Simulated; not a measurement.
**Band-structure calculation, with input and output: ZnPd₂F₄**

- system: ZnPd₂F₄ (7 atoms in the cell)
- method: DFT PBE, scalar-relativistic, plane waves, PAW, no spin polarisation

The structure was made by a generator, so it may or may not be a known phase. Figures and captions count atoms from 1; the log counts them from 0 in places.

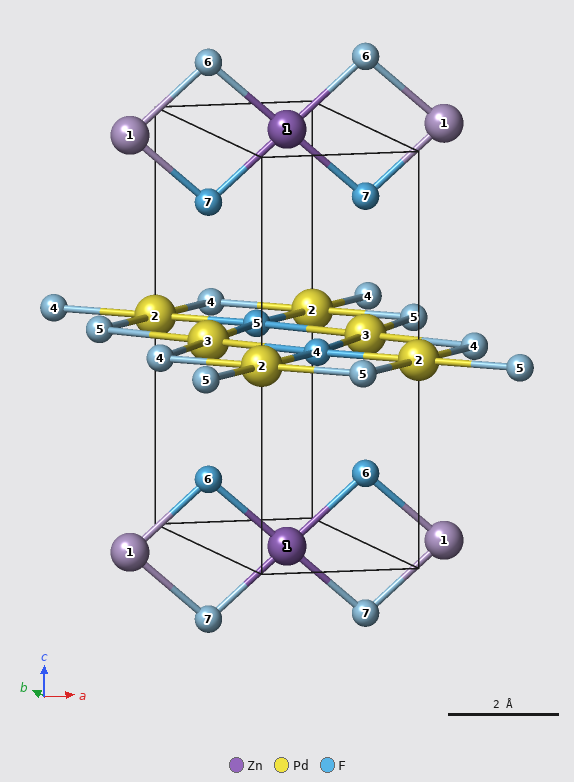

**Figure 1.** The input geometry (ball-and-stick view of the cell of the calculation, seen slightly off an axis; neighbours outside the cell are drawn fainter; atoms are numbered from 1 in the order of the input). An atom can appear more than once, as a periodic image.

**Input**
```yaml
crystal:
  lattice:
    - [2.9780441592, 0.0, 0.0]
    - [0.0, 7.1127494608, 0.0]
    - [0.0, 0.0, 7.6767076542]
  atoms:
    - { symbol: Zn, position: [0.5, 0.5, 0.0] }
    - { symbol: Pd, position: [0.0, 0.0, 0.5] }
    - { symbol: Pd, position: [0.0, 0.5, 0.5] }
    - { symbol: F, position: [0.5, 0.214461866, 0.5] }
    - { symbol: F, position: [0.5, 0.785538134, 0.5] }
    - { symbol: F, position: [0.0, 0.5, 0.1674378014] }
    - { symbol: F, position: [0.0, 0.5, 0.8325621986] }
basis:
  ecutwfc: 420
kpoints:
  mp_grid: { grid: [12, 6, 6] }
  band_path:
    path:
      - [[0.0, 0.0, 0.0], [0.5, 0.0, 0.0], [0.5, 0.5, 0.0], [0.0, 0.5, 0.0], [0.0, 0.0, 0.0], [0.0, 0.0, 0.5], [0.5, 0.0, 0.5], [0.5, 0.5, 0.5], [0.0, 0.5, 0.5], [0.0, 0.0, 0.5]]
      - [[0.5, 0.0, 0.0], [0.5, 0.0, 0.5]]
      - [[0.0, 0.5, 0.0], [0.0, 0.5, 0.5]]
      - [[0.5, 0.5, 0.0], [0.5, 0.5, 0.5]]
    npoints: 14
hamiltonian:
  xc: pbe
scf:
  occupations: { method: gaussian, width: 0.1 }
  n_extra_bands: 17
output:
  forces: true
  stress: true
  eigenvalues: true
  populations: true
  dos: { projected: true, de: 0.02, nscf_kmesh: { grid: [15, 8, 8] } }
  bader: true
  write_density: true
  write_potential: true
  elf: true
  volumetric_format: npy
```

Launched with:
```bash
dft run input.yaml --threads 1 --pin off --max-ram 2560MiB --backend cpu --events-out ev --progress --plain --runs-dir out
```

**Output**
```
scf.n_extra_bands = 17 over 38 filled bands (N_el = 76.0): the run solves 55 bands
Engine: dft, x86_64-unknown-linux-gnu
Pseudopotentials: kind: paw
Pseudopotential: Zn, paw, valence charge 12, recommended cutoff 420 eV (normal), Zn.paw
Pseudopotential: Pd, paw, valence charge 18, recommended cutoff 420 eV (normal), Pd.paw
Pseudopotential: F, paw, valence charge 7, recommended cutoff 420 eV (normal), F.paw
Functional definition: PBE
  parameter kappa = 0.804
  parameter beta = 0.06672455060314922
  exchange = pbe_x(kappa = kappa, mu = beta*pi^2/3)
  correlation = pbe_c(beta = beta)
Crystal: 7 atoms, lattice volume = 162.609 Å³
Basis set: ecut = 420 eV, 3143 PW (Γ), exchange–correlation on 40×96×108 points (8 copies of the dense FFT grid, shifted against one another)
Bands: 55, of which v1, the nominal top of the filled ones, is band 38 counted from 1 (37 counted from 0)
Symmetry: 8 space group operations
Space group: Pmmm (ITA 47), of the structure as read, at distance tolerance 5.5e-5 Å
k-points: 112 of 432
Non-local potential: Zn, projectors of the file, l = 0: 2, l = 1: 2, l = 2: 3, l = 3: 1
Non-local potential: Pd, projectors of the file, l = 0: 2, l = 1: 2, l = 2: 2, l = 3: 1
Non-local potential: F, projectors of the file, l = 0: 2, l = 1: 2, l = 2: 1
PAW form: soft (Blöchl's): semilocal exchange-correlation on the pseudo side does not see the compensation charge
PAW one-centre angular grid: Zn, 590 points (default); XC on 64 Gauss nodes
PAW one-centre angular grid: Pd, 590 points (default); XC on 64 Gauss nodes
PAW one-centre angular grid: F, 110 points (default); XC on 64 Gauss nodes
Initial density: superposition of atomic densities (neutral atoms: chi_scale 0, normalization atom), corrected by the library's trained network
Initial wavefunctions: pseudopotential atomic-orbital guess
Functional: x = pbe(κ = 0.804, μ = 0.2195149727645171), c = pbe(β = 0.06672455060314922)
SCF iter   1: F=—  HF=-20494.291505 eV  |F-HF|=—  |Δ(HF+E_count)|=         —  Δρ=3.07e-2  dr2=2.87e0  ethr=1.77e-3  ⟨swp⟩=5.1  Hψ=24270  notcnv=0  defer=702
preconditioner: auto → LDOS  [metal: Δε(μ)=0.009 eV  Ē_g=14.478 eV  σ=0.100 eV  W_gap=0.05  n_scr=30 (ndim 8)  ℏωp=22.6 eV  f_vac=0.405  D(μ)=5.75/eV (n_scr^D=44)  β→1.0]
SCF iter   2: F=—  HF=-20494.043885 eV  |F-HF|=—  |Δ(HF+E_count)|=   2.48e-1  Δρ=1.25e-2  dr2=1.61e-1  ethr=1.77e-3  ⟨swp⟩=2.0  Hψ=7826  notcnv=0  defer=1171
SCF iter   3: F=—  HF=-20494.149710 eV  |F-HF|=—  |Δ(HF+E_count)|=   1.06e-1  Δρ=5.51e-3  dr2=4.82e-2  ethr=2.12e-4  ⟨swp⟩=2.7  Hψ=11305  notcnv=0  defer=1151
SCF iter   4: F=—  HF=-20494.146041 eV  |F-HF|=—  |Δ(HF+E_count)|=   3.67e-3  Δρ=2.72e-3  dr2=1.24e-2  ethr=6.34e-5  ⟨swp⟩=2.0  Hψ=7897  notcnv=0  defer=1151
SCF iter   5: F=—  HF=-20494.145431 eV  |F-HF|=—  |Δ(HF+E_count)|=   6.10e-4  Δρ=7.38e-4  dr2=7.75e-4  ethr=1.64e-5  ⟨swp⟩=1.0  Hψ=7168  notcnv=0  defer=1151
SCF iter   6: F=—  HF=-20494.145579 eV  |F-HF|=—  |Δ(HF+E_count)|=   1.47e-4  Δρ=2.78e-4  dr2=8.50e-5  ethr=1.02e-6  ⟨swp⟩=2.1  Hψ=6920  notcnv=0  defer=1151
SCF iter   7: F=—  HF=-20494.146043 eV  |F-HF|=—  |Δ(HF+E_count)|=   4.64e-4  Δρ=1.57e-4  dr2=3.46e-5  ethr=1.12e-7  ⟨swp⟩=2.0  Hψ=8004  notcnv=0  defer=1151
SCF iter   8: F=—  HF=-20494.146044 eV  |F-HF|=—  |Δ(HF+E_count)|=   4.64e-7  Δρ=7.40e-5  dr2=7.78e-6  ethr=4.55e-8  ⟨swp⟩=2.0  Hψ=7062  notcnv=0  defer=1151
SCF iter   9: F=—  HF=-20494.146043 eV  |F-HF|=—  |Δ(HF+E_count)|=   5.53e-7  Δρ=2.07e-5  dr2=4.05e-7  ethr=1.02e-8  ⟨swp⟩=2.0  Hψ=6950  notcnv=0  defer=1151
SCF iter  10: F=—  HF=-20494.146044 eV  |F-HF|=—  |Δ(HF+E_count)|=   1.09e-6  Δρ=9.46e-6  dr2=1.98e-7  ethr=1.32e-10  ⟨swp⟩=16.7  Hψ=48859  notcnv=0
SCF iter  11: F=-20494.146044 eV  HF=-20494.146044 eV  |F-HF|=3.52e-9  |Δ(HF+E_count)|=   2.03e-7  Δρ=1.86e-6  dr2=7.88e-9  ethr=1.32e-10  ⟨swp⟩=8.6  Hψ=33859  notcnv=0
SCF 1 converged in 11 iterations: F = -20494.146044 eV  dr2 = 7.88e-9
  greatest PAW one-centre occupation: 1.000 electrons in one spin orbital (limit 2), on the Pd atom at site 2 (counted from 0), in its partial waves of l = 0
```

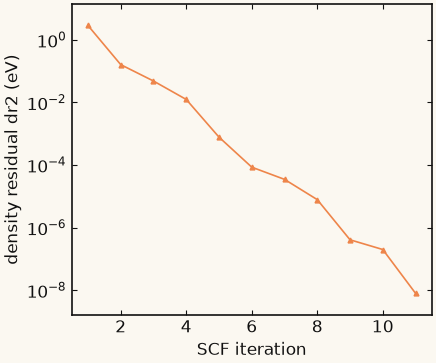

**Figure 2.** Convergence of the self-consistent field: density residual dr2 against the SCF iteration. The residual falls at every step.

```
NSCF: frozen V_eff on 172 k-points
NSCF: frozen V_eff on 200 k-points
WARN: The output density's exchange-correlation potential varies sharply where the density is thin. Do not read a vacuum level from v_tot or v_xc, or from such a field of the output density. On a cell that repeats whose density bears no net charge and no dipole along the vacuum's axis use v_es (v_loc + v_h of the components); under efield.dipole_correction with no amplitude use v_es + v_field, which holds any external_charges[].barrier, or the levels of the report's work_function block, which leave it out; under a non-zero efield.amplitude the vacuum is tilted and has no level; on a cell that repeats and bears such a dipole with no correction it is tilted too, and efield.dipole_correction with no amplitude gives each side of its ramp a level where efield: is served; in a cell that repeats whose density bears a net charge (total_charge, or a fill off its count) it is curved and has none; of a slab under crystal.periodic whose density bears no net charge use v_es, which has a level on each side, short of where the two are joined; of another it falls or rises all the way out and has none; of a slab beside external_charges read slab_vacuum_level instead, which it has where they leave it neutral. The grid or the basis barely resolves most such structure, and the values can differ between equally converged runs; as a rule a tighter scf.convergence.dr2_threshold does not remove it. Where the density itself ripples (under the LDA too) a higher basis.ecutwfc lessens it. The files hold the spikes' plane waves up to the density's cutoff. Files: v_tot_of_output_density and the like, and their columns of v_z.tsv (output.write_potential); v_xc_of_output_density and the like, and their columns of v_comp_z.tsv (output.write_potential_components). Measured: with its Gaussian average of σ = 0.25 Å subtracted twice, the exchange-correlation potential is over 0.1 eV at 2082 of the grid points where the equally averaged density (valence and model cores) is under 1e-3 e/Å³, and 2.24 eV at the most among them, at an averaged density of 2.6e-4 e/Å³. The input density's (outcome.potential() and, of a run that writes arrays, v_tot and v_xc) is over 0.1 eV, so measured, at 2114 points of its own thin density, 2.25 eV at the most. See output.write_potential in the manual, Limitations
SCF converged after 11 iterations
Free energy (F): -20494.146044 eV
Harris-Foulkes:  -20494.146044 eV  (|F-HF|=3.52e-9)
Internal energy: -20494.124779 eV  (E = F + TS)
E sigma→0 (E₀):  -20494.135412 eV
Entropy (-TS):   -0.021266 eV (-3.038 meV/atom)
Fermi energy:    3.668579 eV
--- Per-component energies (eV) ---
  E_band       = -1071.090880
  E_kinetic    = 1977.871451
  E_local      = -15001.261099  (includes V_loc(G=0)·N_el)
  E_nonlocal   = 1358.913000
  E_hartree    = 6399.728502
  E_xc         = -783.768778
  E_vxc        = -870.673854  (∫ρ·V_xc dr)
  E_paw        = -10140.335114  (= ΣΔE_a)
  E_vpaw       = -1335.409896  (= ΣTr[D̂ρ^β])
  E_aug_tail   = 0.008261  (compensation charges beyond the density's cutoff)
  E_ewald      = -4305.281000
  E_smearing   = -0.021266  (= −TS)
  E_closure    = 0.000000  (closes the sum)
  Σ components = -20494.146044   (vs F -20494.146044, Δ=0.00e0)
--- Forces (eV/Å), atoms counted from 1 ---
  atom   1  Zn     0.00000000    -0.00000000     0.00000000
  atom   2  Pd    -0.00000000     0.00000000     0.00000000
  atom   3  Pd     0.00000000     0.00000000     0.00000000
  atom   4  F      0.00000000     0.00054278     0.00000000
  atom   5  F      0.00000000    -0.00054278     0.00000000
  atom   6  F      0.00000000     0.00000000     0.00030668
  atom   7  F      0.00000000    -0.00000000    -0.00030668
  max |Σ_I F_I| component: 3.94e-31 eV/Å
--- Stress (GPa, compression-positive) ---
        0.004084       0.000000      -0.000000
        0.000000      -0.003180       0.000000
       -0.000000       0.000000       0.027845
  P = ⅓ Tr σ = 0.0096 GPa (0.096 kbar)
--- Band table (eV; the first three rows and the last of 112) ---
  k-point 0: bands = ["-80.0165", "-78.9686", "-46.0552", "-46.0221", "-45.2263", "-44.8354", "-44.7746", "-44.6602", "-21.3715", "-20.9351", "-20.1660", "-19.9675", "-5.4126", "-5.0894", "-4.2393", "-3.8987", "-3.8322", "-3.4212", "-2.5856", "-2.5530", "-2.4643", "-2.4169", "-2.1369", "-1.7257", "-1.6279", "-1.3339", "-1.2277", "-1.1279", "-0.2236", "1.0531", "1.8590", "2.4031", "2.6584", "2.6931", "2.9854", "3.0239", "3.0473", "3.3928", "3.5896", "4.2542", "5.8681", "6.8289", "7.4984", "7.5971", "9.2016", "9.5690", "9.8319", "11.5917", "12.8013", "14.5230", "14.7718", "15.2830", "15.8515", "16.6087", "17.5392"]
  k-point 1: bands = ["-80.0165", "-78.9686", "-46.0552", "-46.0221", "-45.2263", "-44.8354", "-44.7746", "-44.6602", "-21.3705", "-20.9363", "-20.1659", "-19.9675", "-5.4005", "-5.0891", "-4.2387", "-3.8987", "-3.8322", "-3.4254", "-2.5758", "-2.5634", "-2.4659", "-2.4169", "-2.1699", "-1.7112", "-1.6134", "-1.3521", "-1.2405", "-1.1281", "-0.2207", "1.0537", "1.8591", "2.4187", "2.6584", "2.6920", "3.0239", "3.0456", "3.0542", "3.3907", "3.6402", "4.2542", "5.5769", "6.8428", "7.4402", "7.9307", "9.0133", "9.4568", "10.2568", "11.8312", "12.2276", "14.4242", "14.5663", "15.3458", "16.2609", "16.4814", "17.0660"]
  k-point 2: bands = ["-80.0165", "-78.9686", "-46.0552", "-46.0221", "-45.2263", "-44.8354", "-44.7746", "-44.6602", "-21.3684", "-20.9388", "-20.1658", "-19.9675", "-5.3757", "-5.0885", "-4.2373", "-3.8986", "-3.8322", "-3.4342", "-2.5831", "-2.5495", "-2.4689", "-2.4169", "-2.2437", "-1.6922", "-1.5599", "-1.4037", "-1.2633", "-1.1285", "-0.2146", "1.0547", "1.8593", "2.4435", "2.6584", "2.6898", "3.0239", "3.0423", "3.1795", "3.3865", "3.8331", "4.2542", "5.0363", "6.8720", "7.4148", "8.1843", "9.2681", "9.2689", "10.9334", "11.2110", "12.3735", "13.7629", "14.0870", "15.6494", "16.2531", "16.5804", "17.0066"]
  k-point 111: bands = ["-80.0100", "-78.9624", "-46.1236", "-46.0408", "-45.2180", "-44.9278", "-44.7659", "-44.6522", "-21.1015", "-20.8797", "-19.9807", "-19.9062", "-5.2677", "-4.4819", "-4.3316", "-3.8926", "-3.6493", "-3.5422", "-3.5176", "-3.1343", "-3.0279", "-2.6864", "-2.4760", "-2.3430", "-1.7396", "-1.4962", "-1.4125", "-0.8918", "-0.8464", "2.2089", "2.3126", "2.3276", "2.6628", "2.9689", "3.0516", "3.0517", "3.4424", "3.7735", "3.7839", "7.0321", "8.0141", "9.3765", "10.0171", "10.0522", "10.0834", "10.3624", "10.7416", "13.0142", "13.1083", "13.4142", "13.9286", "13.9947", "14.1839", "14.4631", "14.8274"]
--- Löwdin populations: 7 sites ---
  site symbol       q [e]
     0     Zn     10.5238
     1     Pd     16.9397
     2     Pd     17.2652
     3      F      7.6650
     4      F      7.6650
     5      F      7.7011
     6      F      7.7011
  spilling = 0.007092 (of n_electrons = 76.000000)
--- Bader charges: 7 sites ---
  site symbol  charge [e]  shift [e]
     0     Zn      1.3750     0.0095
     1     Pd      0.7381     0.0023
     2     Pd      0.5770     0.0000
     3      F     -0.6307     0.0012
     4      F     -0.6306     0.0012
     5      F     -0.7144     0.0047
     6      F     -0.7144     0.0047
  estimated error of the sums over rays = 2.2e-4 e
```

**File populations.tsv**
```
# site	symbol	l	j	q
# orbitals = lowdin
# n_electrons = 76.000000
# spilling = 0.007092
0	Zn	0_4S	-	0.552848
0	Zn	2_3D	-	9.970981
1	Pd	0_4S	-	1.999578
1	Pd	1_4P	-	5.999155
1	Pd	2_4D	-	8.941009
2	Pd	0_4S	-	1.999386
2	Pd	1_4P	-	5.999448
2	Pd	2_4D	-	9.266412
3	F	0_2S	-	1.985909
3	F	1_2P	-	5.679136
4	F	0_2S	-	1.985909
4	F	1_2P	-	5.679136
5	F	0_2S	-	1.960604
5	F	1_2P	-	5.740457
6	F	0_2S	-	1.960604
6	F	1_2P	-	5.740457
```

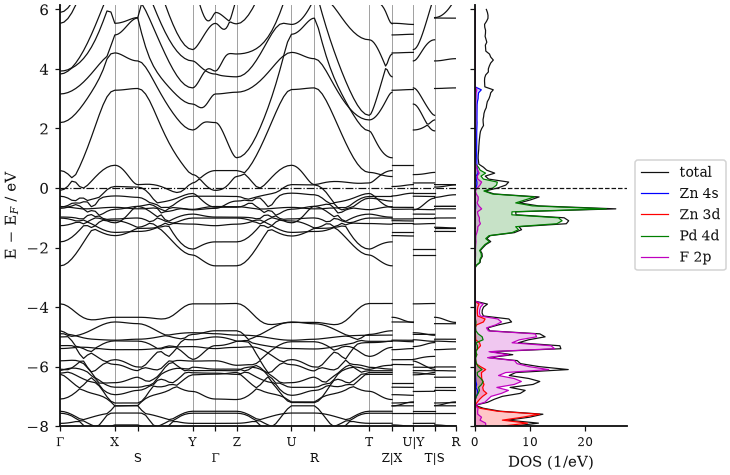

**Figure 3.** Band structure along Γ–X–S–Y–Γ–Z–U–R–T–Z|X–U|Y–T|S–R and density of states (projected on Löwdin-orthogonalised atomic shells), with energies from the Fermi level. Bands cross the Fermi level: a metal at this level of theory.

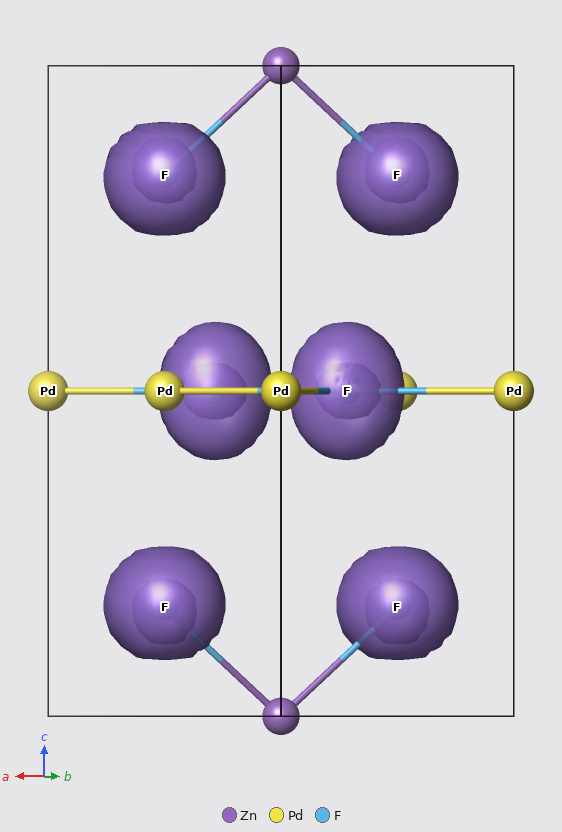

**Figure 4.** Isosurface of the electron localisation function at 0.75 (purple), seen along [110]. Only the valence region is drawn (cores and ρ < 0.01 e/Å³ removed). Sticks mark near contacts. The outline is the cell set on symmetry axes. Along the contacts the grid gives the following. Zn–F (1.97 Å): the ELF is about 0.15 at the midpoint; a polar contact without a shared pair, in a metal. Pd–F (2.13 Å): the ELF peaks at about 0.80 in the valence shell of F, 0.6 Å from its nucleus, and drops to about 0.10 between the two atoms (a polar contact without a shared pair, in a metal). In a PAW calculation such maps are meaningful between the atoms, not at the nuclei.

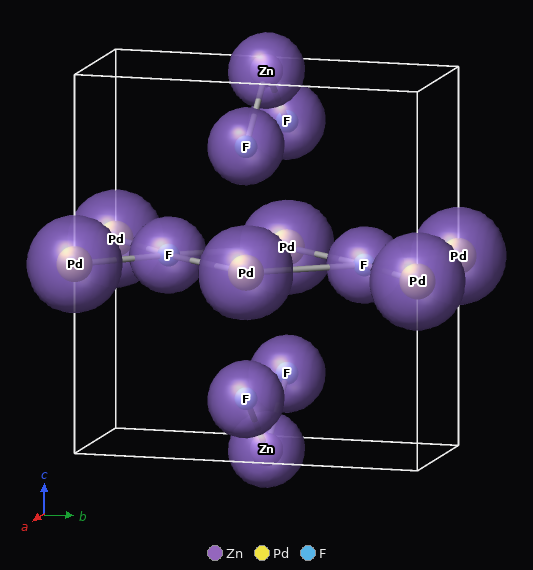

**Figure 5.** Isosurface of the valence pseudo-density at 0.8 e/Å³ (purple), seen slightly off an axis. Sticks mark near contacts. The outline is the cell set on symmetry axes. At this value the density breaks into separate islands; it holds about 80 % of the electrons treated as valence (semicore included). It is pinched off along the Zn–F (1.97 Å) and Pd–F (2.13 Å) contacts. On the grid the lowest density along these lines, outside the cores, is 0.54 e/Å³ (Zn–F, 1.97 Å) and 0.49 e/Å³ (Pd–F, 2.13 Å).

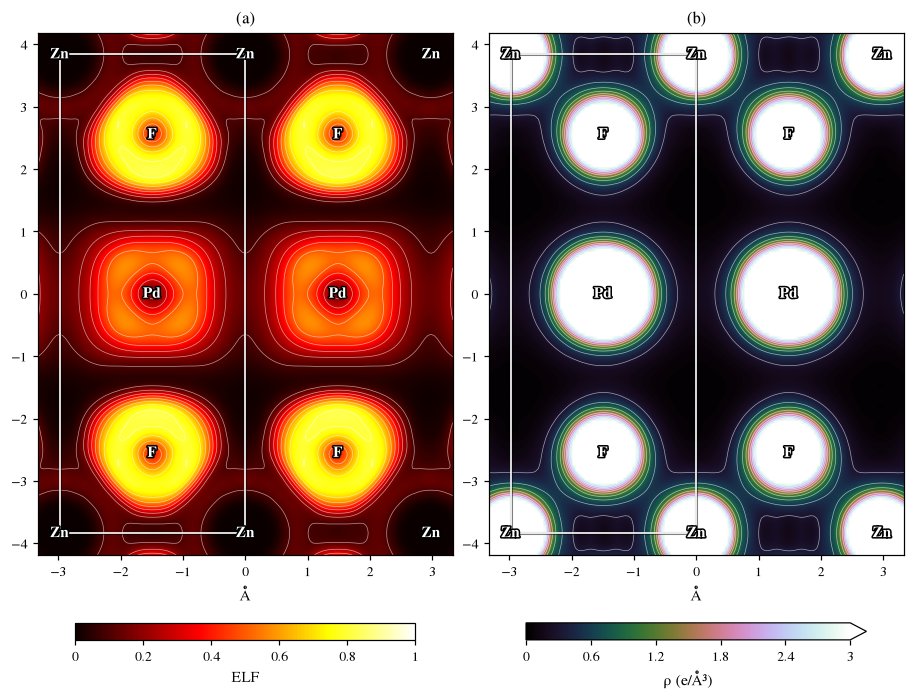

**Figure 6.** (a) ELF; (b) valence charge density (pseudo) on the (010) plane of the conventional cell. Atoms in the plane: Zn, Pd and F. Zn–F (1.97 Å): ρ is about 0.54 e/Å³ halfway; the ELF is about 0.15 at the midpoint (no shared pair; the contact is polar). Away from the nuclei the density in this plane falls to 0.02 e/Å³ at its lowest. The strong features right at Pd lie inside the PAW spheres (semicore, d or f shells) and say nothing about bonding.

**Results in brief**

```csv
quantity,value
outcome,converged
space group (tolerance 0.01 Å),Pmmm (47)
electrons treated,76
free energy,−20494.1460 eV
Fermi energy,3.669 eV
gap on the k-point mesh,none (metallic)
pressure,0.01 GPa
largest force (length of the vector),0.001 eV/Å
hardware,"1 thread of Intel Xeon @ 2.60GHz (Ice Lake), 24 GiB of memory available, shared host"
wall time,2.8 min
peak memory,1.3 GiB
```

**Notes**

Warnings of the run: the exchange-correlation potential is rough where the density is thin.
